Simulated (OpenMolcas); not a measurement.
# triplet C5H12Si at 4 levels

Aim: a comparison of 4 runs (UBHLYP/6-31G*, UBLYP/6-31G*, UPBE0/6-31G*, UTPSS/6-31G*) of triplet C5H12Si. 

The results are computed with OpenMolcas 26.06.

1 further run of the same task is left out (set aside as unsound or not needed).

## Step 1: The system as given

The species is C5H12Si (18 atoms), meant as a triplet with charge 0. As SMILES of the parent species, `C=C[Si](C)(C)C`. The shape is that of a PBE0-D4/def2-TZVP optimisation. This is one conformer, not always the lowest. That shape belongs to the parent species and isn't relaxed for this state.

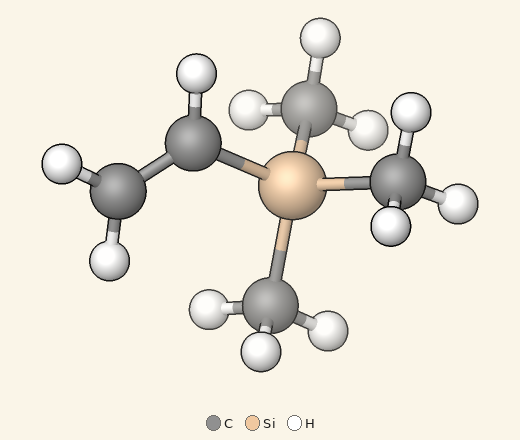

Viewed from a chosen angle; carbon grey, silicon light orange, hydrogen white.

## Step 2: The energy at UBHLYP/6-31G(d) (spherical functions) (run 1)

Contents of calc.inp:

```
&GATEWAY
BasLib = $CurrDir
Coord
18
angstrom
C       -2.463470      -0.560850       0.441110
C       -1.600000       0.041460      -0.372240
Si       0.250010       0.097990      -0.111240
C        0.693770      -0.817270       1.461280
C        0.791320       1.889350       0.012330
C        1.095130      -0.702450      -1.581740
H       -3.533840      -0.570330       0.252000
H       -2.138230      -1.076560       1.340760
H       -2.008990       0.536650      -1.254490
H        0.218540      -0.365270       2.335650
H        1.775050      -0.792910       1.621980
H        0.389440      -1.865980       1.413780
H        0.321910       2.383320       0.866720
H        1.875770       1.963820       0.132240
H        0.516990       2.446350      -0.887640
H        0.807560      -1.752570      -1.676110
H        0.825840      -0.197420      -2.513330
H        2.183160      -0.657310      -1.481070
Basis = 6-31Gs
Group = NoSym
&SEWARD
GridInput
Grid=UltraFine
End of Grid
&SCF
UHF
Spin = 3
KSDFT = HYB_GGA_XC_BHANDHLYP
Thresholds = 1e-10 1e-07 1e-07 1e-05
PrOrbitals = 1 2
```

The basis set 6-31G* is read from a file made from the Basis Set Exchange's data (not shown).

Launch:

```console
$ export MOLCAS_MEM=1860
$ pymolcas calc.inp > calc.log
```

Standard output:

```text
--- Start Module: gateway ---
[...]
--- Stop Module: gateway /rc=_RC_ALL_IS_WELL_ ---
--- Start Module: seward ---
[...]
      Basis functions          112
--- Stop Module: seward /rc=_RC_ALL_IS_WELL_ ---
[...]
--- Start Module: scf ---
[...]
       Convergence after  18 Iterations
[...]
::    Total KS-DFT energy                            -486.9519970870
[...]
      Total spin, S                                     1.0027645031
[...]
      Total electronic charge=   56.000000
      Total            charge=   -0.000000
[...]
      Dipole Moment (debye):
      Origin of the operator (angstrom)=   -0.0955    0.0100   -0.0343
                   X= -4.8438E-04               Y=  1.4650E-02               Z= -2.3845E-02           Total=  2.7990E-02
      Quadrupole Moment (debye*angstrom):
[...]
--- Stop Module: scf /rc=_RC_ALL_IS_WELL_ ---
[...]
```

Wall time 1.9 min (1 thread of Arm Neoverse V1, shared host); peak memory 0.67 GiB.

## Step 3: A single-point energy at UBLYP/6-31G(d) (spherical functions) (run 2)

Contents of run.inp:

```
>>> EXPORT MOLCAS_PRINT=2

&GATEWAY
 BASLIB
 $CurrDir
 COORD
 18
 angstrom
 C       -2.463470      -0.560850       0.441110
 C       -1.600000       0.041460      -0.372240
 Si       0.250010       0.097990      -0.111240
 C        0.693770      -0.817270       1.461280
 C        0.791320       1.889350       0.012330
 C        1.095130      -0.702450      -1.581740
 H       -3.533840      -0.570330       0.252000
 H       -2.138230      -1.076560       1.340760
 H       -2.008990       0.536650      -1.254490
 H        0.218540      -0.365270       2.335650
 H        1.775050      -0.792910       1.621980
 H        0.389440      -1.865980       1.413780
 H        0.321910       2.383320       0.866720
 H        1.875770       1.963820       0.132240
 H        0.516990       2.446350      -0.887640
 H        0.807560      -1.752570      -1.676110
 H        0.825840      -0.197420      -2.513330
 H        2.183160      -0.657310      -1.481070
 BASIS
 6-31Gs
 GROUP
 NoSym

&SEWARD
 GRIDINPUT
 Grid=UltraFine
 End of Grid

&SCF
 UHF
 SPIN
 3
 KSDFT
 BLYP
 THRESHOLDS
 1e-10 1e-07 1e-07 1e-05
 PRORBITALS
 1
```

The basis set 6-31G* is read from a file made from the Basis Set Exchange's data (not shown).

Launch:

```console
$ export MOLCAS_MEM=1860
$ pymolcas run.inp > run.log
```

Standard output:

```text
--- Start Module: gateway ---
[...]
--- Stop Module: gateway /rc=_RC_ALL_IS_WELL_ ---
--- Start Module: seward ---
[...]
      Basis functions          112
--- Stop Module: seward /rc=_RC_ALL_IS_WELL_ ---
[...]
--- Start Module: scf ---
[...]
       Convergence after  24 Iterations
[...]
::    Total KS-DFT energy                            -486.9243523793
[...]
      Total spin, S                                     1.0016646785
[...]
      Dipole Moment (debye):
      Origin of the operator (angstrom)=   -0.0955    0.0100   -0.0343
                   X=  3.5877E-01               Y=  1.0309E-01               Z= -9.9443E-02           Total=  3.8631E-01
      Quadrupole Moment (debye*angstrom):
[...]
--- Stop Module: scf /rc=_RC_ALL_IS_WELL_ ---
[...]
```

Wall time 2.5 min (1 thread of Arm Neoverse V1, shared host); peak memory 0.67 GiB.

Run 3 isn't shown in full; the table further down has it.

## Step 4: A single-point energy at UTPSS/6-31G(d) (spherical functions) (run 4)

Contents of test.input:

```
* C5H12Si Kohn-Sham DFT
>>> EXPORT MOLCAS_PRINT=2

&GATEWAY
  BasLib=$CurrDir
  Coord
  18
  angstrom
  C       -2.463470      -0.560850       0.441110
  C       -1.600000       0.041460      -0.372240
  Si       0.250010       0.097990      -0.111240
  C        0.693770      -0.817270       1.461280
  C        0.791320       1.889350       0.012330
  C        1.095130      -0.702450      -1.581740
  H       -3.533840      -0.570330       0.252000
  H       -2.138230      -1.076560       1.340760
  H       -2.008990       0.536650      -1.254490
  H        0.218540      -0.365270       2.335650
  H        1.775050      -0.792910       1.621980
  H        0.389440      -1.865980       1.413780
  H        0.321910       2.383320       0.866720
  H        1.875770       1.963820       0.132240
  H        0.516990       2.446350      -0.887640
  H        0.807560      -1.752570      -1.676110
  H        0.825840      -0.197420      -2.513330
  H        2.183160      -0.657310      -1.481070
  Basis=6-31Gs
  Group=NoSym

&SEWARD
  GridInput
  Grid=UltraFine
  End of Grid

&SCF
  UHF
  Spin=3
  KSDFT=2
  1.0 MGGA_X_TPSS
  1.0 MGGA_C_TPSS
  Thresholds=1e-10 1e-07 1e-07 1e-05
  PrOrbitals=1 2
```

The basis set 6-31G* is read from a file made from the Basis Set Exchange's data (not shown).

Launch:

```console
$ export MOLCAS_MEM=1860
$ pymolcas test.input > test.log
```

Standard output:

```text
--- Start Module: gateway ---
[...]
--- Stop Module: gateway /rc=_RC_ALL_IS_WELL_ ---
--- Start Module: seward ---
[...]
      Basis functions          112
--- Stop Module: seward /rc=_RC_ALL_IS_WELL_ ---
[...]
--- Start Module: scf ---
[...]
       Convergence after  24 Iterations
[...]
::    Total KS-DFT energy                            -487.1372872407
[...]
      Total spin, S                                     1.0026361073
[...]
      Total electronic charge=   56.000000
      Total            charge=   -0.000000
[...]
      Dipole Moment (debye):
      Origin of the operator (angstrom)=   -0.0955    0.0100   -0.0343
                   X=  1.8715E-01               Y=  6.1248E-02               Z= -6.4032E-02           Total=  2.0707E-01
      Quadrupole Moment (debye*angstrom):
[...]
--- Stop Module: scf /rc=_RC_ALL_IS_WELL_ ---
[...]
```

Wall time 4.2 min (1 thread of Arm Neoverse V1, shared host); peak memory 0.67 GiB.

## Step 5: The series

```
run                                level  energy (Eh)  dipole moment (D)  HOMO energy (eV)   ⟨S²⟩  wall time
  1  UBHLYP/6-31G* (spherical functions)  -486.951997               0.03             -4.21  2.008    1.9 min
  2   UBLYP/6-31G* (spherical functions)  -486.924352               0.39             -1.49  2.005    2.5 min
  3   UPBE0/6-31G* (spherical functions)  -486.707841               0.10             -3.14  2.008    2.1 min
  4   UTPSS/6-31G* (spherical functions)  -487.137287               0.21             -1.95  2.008    4.2 min
```

## Step 6: What came out

```
                                 quantity          value
                      run 4: total energy  -487.13729 Eh
                     run 4: dipole moment         0.21 D
run 4: HOMO energy (highest over α and β)       -1.95 eV
                              run 4: ⟨S²⟩          2.008
```

What this shows: The dipole moment (its size) runs from 0.03 D (UBHLYP/6-31G*) to 0.39 D (UBLYP/6-31G*). Totals of different functionals can't be ranked against each other. All runs together took 11 min, the longest 4.2 min.
